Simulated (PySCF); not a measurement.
# C$_{7}$H$_{16}$N$_{2}$Si: a changed input and its effect

System: C$_{7}$H$_{16}$N$_{2}$Si.
Method of the first run: GIAO PBE0/pcSseg-1 NMR shielding, non-relativistic, gas phase (PySCF 2.14.0).

The geometry comes from this level: PBE0-D3(BJ)/def2-SVP. Text and figures count atoms from 1; the logs count them from 0 in places.

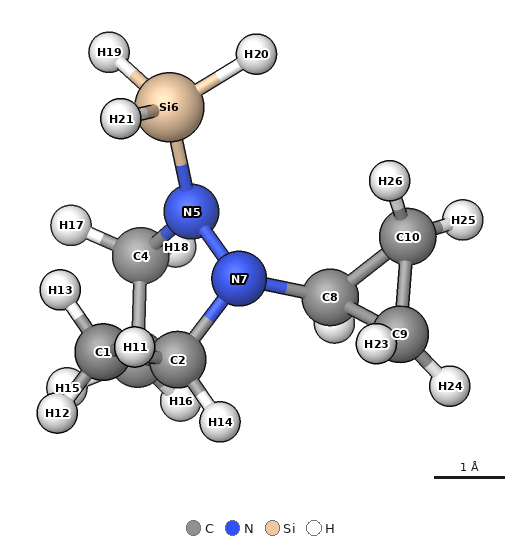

Fig. 1: The structure (ball-and-stick view, seen at a tilt; atoms are numbered from 1 in the order of the input). Bond lengths as drawn: C–C 1.49 to 1.54 Å, C–H 1.09 to 1.11 Å, C–N 1.44 to 1.47 Å, H–Si 1.49 to 1.50 Å, N–N 1.41 Å and N–Si 1.73 Å.

### Input, the first run
```
{"job": {"kind": "nmr", "xc": "PBE0", "basis": "pcSseg-1"}, "charge": 0, "multiplicity": 1}
C      0.276721     2.012053     1.291435
C     -0.057889     1.370338    -0.044017
C      1.125945     1.401011    -1.033493
C      1.831124     0.050507    -0.797859
N      0.935515    -0.664118     0.107131
Si     1.320675    -1.629451     1.495062
N     -0.340713    -0.060954     0.115646
C     -1.203171    -0.589726    -0.903845
C     -2.677176    -0.478247    -0.665881
C     -1.996032    -1.812365    -0.574010
H     -0.559535     1.898177     1.995872
H      0.488935     3.084553     1.165400
H      1.164160     1.541601     1.742359
H     -0.952516     1.850948    -0.468128
H      1.788157     2.260709    -0.856640
H      0.764938     1.476233    -2.069602
H      2.826258     0.170405    -0.340383
H      1.979785    -0.487073    -1.751962
H      2.756770    -2.023205     1.349652
H      0.483914    -2.865910     1.560729
H      1.138615    -0.902536     2.794106
H     -0.855676    -0.493224    -1.944711
H     -2.981826    -0.007431     0.272207
H     -3.327841    -0.271674    -1.519180
H     -2.165393    -2.544336    -1.367315
H     -1.851303    -2.237057     0.421813
```

The first line tells a small driver script what to run in PySCF; the rest is the geometry in Å.

Command:
```bash
OMP_NUM_THREADS=1 python <driver script> task.json out
```

Hardware: 1 CPU thread, shared host.

### Output (the first run)
```
coarse grid: 21272 points
cycle   1  E = -674.5616370451  dE =  1.235e+00  |g| = 4.378e-01  |ddm| = 4.543e+00
cycle   2  E = -674.5591044340  dE =  2.533e-03  |g| = 4.640e-01  |ddm| = 8.394e-01
cycle   3  E = -674.6116997565  dE = -5.260e-02  |g| = 6.535e-02  |ddm| = 4.524e-01
cycle   4  E = -674.6123119113  dE = -6.122e-04  |g| = 3.370e-02  |ddm| = 8.337e-02
cycle   5  E = -674.6125376994  dE = -2.258e-04  |g| = 7.963e-03  |ddm| = 3.781e-02
cycle   6  E = -674.6125507503  dE = -1.305e-05  |g| = 1.399e-03  |ddm| = 8.431e-03
cycle   7  E = -674.6125511421  dE = -3.917e-07  |g| = 4.875e-04  |ddm| = 1.699e-03
final grid: 198320 points
cycle   8  E = -674.6717823105  dE = -6.403e-05  |g| = 9.782e-03  |ddm| = 4.421e-02
cycle   9  E = -674.6717684267  dE =  1.388e-05  |g| = 1.238e-02  |ddm| = 2.298e-02
cycle  10  E = -674.6718069619  dE = -3.854e-05  |g| = 1.352e-03  |ddm| = 1.399e-02
cycle  11  E = -674.6718073352  dE = -3.733e-07  |g| = 3.550e-04  |ddm| = 1.642e-03
cycle  12  E = -674.6718073619  dE = -2.671e-08  |g| = 6.254e-05  |ddm| = 3.955e-04
cycle  13  E = -674.6718073626  dE = -6.746e-10  |g| = 2.673e-05  |ddm| = 8.985e-05
converged SCF energy = -674.6718073626

GIAO shielding tensors (ppm)
atom      isotropic    diamagn.    paramagn.     s11        s22        s33       span
  0 C      161.371     246.666     -85.295    133.919    165.736    184.460     50.541
  1 C      121.482     246.632    -125.150     97.324    108.038    159.083     61.759
  2 C      151.395     252.943    -101.548    117.136    160.960    176.089     58.953
  3 C      136.814     243.625    -106.811     96.572    137.844    176.025     79.453
  4 N      187.600     328.106    -140.506    102.997    163.399    296.405    193.408
  5 Si     401.057     881.093    -480.037    345.309    380.682    477.179    131.869
  6 N      124.789     320.446    -195.656     89.046    122.545    162.776     73.730
  7 C      147.333     243.931     -96.599    101.688    133.159    207.151    105.463
  8 C      177.417     255.811     -78.394    148.369    174.327    209.556     61.187
  9 C      175.261     254.439     -79.178    144.146    172.754    208.883     64.736
 10 H       30.219      30.559      -0.340     25.461     28.199     36.996     11.536
 11 H       30.584      29.400       1.184     25.849     27.903     37.998     12.149
 12 H       30.198      31.565      -1.367     25.579     30.103     34.912      9.333
 13 H       28.176      33.787      -5.611     23.776     28.475     32.277      8.500
 14 H       29.822      31.514      -1.691     25.496     27.381     36.590     11.095
 15 H       29.181      32.205      -3.023     25.417     26.204     35.923     10.506
 16 H       28.275      30.358      -2.083     23.158     26.758     34.909     11.751
 17 H       27.845      29.879      -2.034     22.847     25.611     35.078     12.231
 18 H       26.586      29.379      -2.793     22.985     24.537     32.235      9.251
 19 H       26.346      30.077      -3.731     21.702     25.532     31.805     10.102
 20 H       26.537      30.169      -3.632     21.999     25.724     31.889      9.889
 21 H       29.383      32.155      -2.772     21.931     30.131     36.086     14.155
 22 H       30.827      32.444      -1.617     25.378     29.025     38.078     12.700
 23 H       30.921      30.750       0.171     25.421     26.109     41.234     15.813
 24 H       30.820      30.630       0.190     25.312     26.116     41.031     15.718
 25 H       30.353      32.545      -2.192     24.879     28.396     37.785     12.905
```

For the second run the input was changed thus:
```diff
-"xc": "PBE0"
+"xc": "B3LYP"
+"pop": false
```

What does this change do to the results?

The total energies belong to different methods, so their difference says nothing on which is more stable or more accurate. The HOMO goes from −6.02 to −5.80 eV. The LUMO goes from 0.95 to 0.74 eV. Of all shieldings, the largest change is that of Si6, by −9.1 ppm. The functional changes from PBE0 to B3LYP. The number of SCF iterations is the same.

### Output (the second run)
```
coarse grid: 21272 points
cycle   1  E = -675.1355623726  dE =  1.155e+00  |g| = 5.077e-01  |ddm| = 4.565e+00
cycle   2  E = -675.1124428745  dE =  2.312e-02  |g| = 6.000e-01  |ddm| = 1.062e+00
cycle   3  E = -675.2018017046  dE = -8.936e-02  |g| = 8.642e-02  |ddm| = 6.397e-01
cycle   4  E = -675.2029181558  dE = -1.116e-03  |g| = 4.340e-02  |ddm| = 1.177e-01
cycle   5  E = -675.2033073597  dE = -3.892e-04  |g| = 8.911e-03  |ddm| = 4.902e-02
cycle   6  E = -675.2033233868  dE = -1.603e-05  |g| = 1.973e-03  |ddm| = 9.757e-03
cycle   7  E = -675.2033241930  dE = -8.063e-07  |g| = 5.437e-04  |ddm| = 2.078e-03
final grid: 198320 points
cycle   8  E = -675.2807896056  dE = -6.352e-05  |g| = 7.434e-03  |ddm| = 4.005e-02
cycle   9  E = -675.2807795707  dE =  1.003e-05  |g| = 9.741e-03  |ddm| = 1.745e-02
cycle  10  E = -675.2808037704  dE = -2.420e-05  |g| = 1.092e-03  |ddm| = 1.111e-02
cycle  11  E = -675.2808040015  dE = -2.311e-07  |g| = 3.486e-04  |ddm| = 1.403e-03
cycle  12  E = -675.2808040271  dE = -2.564e-08  |g| = 6.599e-05  |ddm| = 3.989e-04
cycle  13  E = -675.2808040280  dE = -8.283e-10  |g| = 2.237e-05  |ddm| = 9.178e-05
converged SCF energy = -675.2808040280

GIAO shielding tensors (ppm)
atom      isotropic    diamagn.    paramagn.     s11        s22        s33       span
  0 C      155.493     246.138     -90.645    127.433    159.865    179.181     51.748
  1 C      114.689     246.712    -132.023     90.623    101.183    152.260     61.637
  2 C      145.392     252.539    -107.147    111.039    154.735    170.402     59.363
  3 C      130.767     243.911    -113.144     90.597    131.733    169.971     79.374
  4 N      179.397     328.500    -149.104     95.638    154.071    288.481    192.843
  5 Si     391.958     881.030    -489.072    336.702    372.549    466.624    129.923
  6 N      116.320     321.483    -205.162     81.940    113.651    153.370     71.430
  7 C      141.434     244.129    -102.696     94.779    127.030    202.492    107.713
  8 C      172.161     255.303     -83.143    142.300    168.916    205.265     62.965
  9 C      169.972     254.145     -84.173    138.008    167.336    204.574     66.566
 10 H       30.320      30.900      -0.580     25.798     28.387     36.775     10.977
 11 H       30.676      29.328       1.349     26.140     28.138     37.752     11.612
 12 H       30.306      32.033      -1.727     25.888     30.198     34.832      8.943
 13 H       28.289      33.950      -5.661     24.068     28.702     32.099      8.031
 14 H       29.941      31.329      -1.387     25.828     27.655     36.341     10.513
 15 H       29.289      32.337      -3.048     25.691     26.468     35.707     10.015
 16 H       28.377      30.503      -2.125     23.440     26.970     34.723     11.283
 17 H       27.914      30.120      -2.206     23.059     25.791     34.891     11.832
 18 H       26.810      29.666      -2.857     23.258     24.799     32.372      9.114
 19 H       26.554      30.444      -3.890     21.979     25.765     31.917      9.938
 20 H       26.746      30.590      -3.844     22.275     25.980     31.982      9.707
 21 H       29.490      32.610      -3.120     22.201     30.282     35.986     13.785
 22 H       30.960      32.838      -1.878     25.673     29.315     37.892     12.219
 23 H       31.042      30.617       0.426     25.690     26.467     40.970     15.280
 24 H       30.947      30.524       0.423     25.581     26.488     40.771     15.191
 25 H       30.489      32.997      -2.508     25.195     28.660     37.612     12.417
```

### The two runs side by side

```tsv
quantity	the first run	the second run
outcome	converged	converged
total energy (hartree)	−674.671807	−675.280804
HOMO (eV)	−6.02	−5.80
LUMO (eV)	0.95	0.74
dipole moment (D)	1.91	1.88
shielding of C2 (ppm)	121.5	114.7
shielding of C3 (ppm)	151.4	145.4
shielding of C4 (ppm)	136.8	130.8
shielding of N5 (ppm)	187.6	179.4
shielding of Si6 (ppm)	401.1	392.0
shielding of N7 (ppm)	124.8	116.3
shielding of C8 (ppm)	147.3	141.4
SCF iterations	13	13
basis functions	257	257
wall time (shared host)	78 s	74 s
```

Hardware for the timed runs behind this: one thread of Arm Neoverse V1. The machines were shared with other jobs.
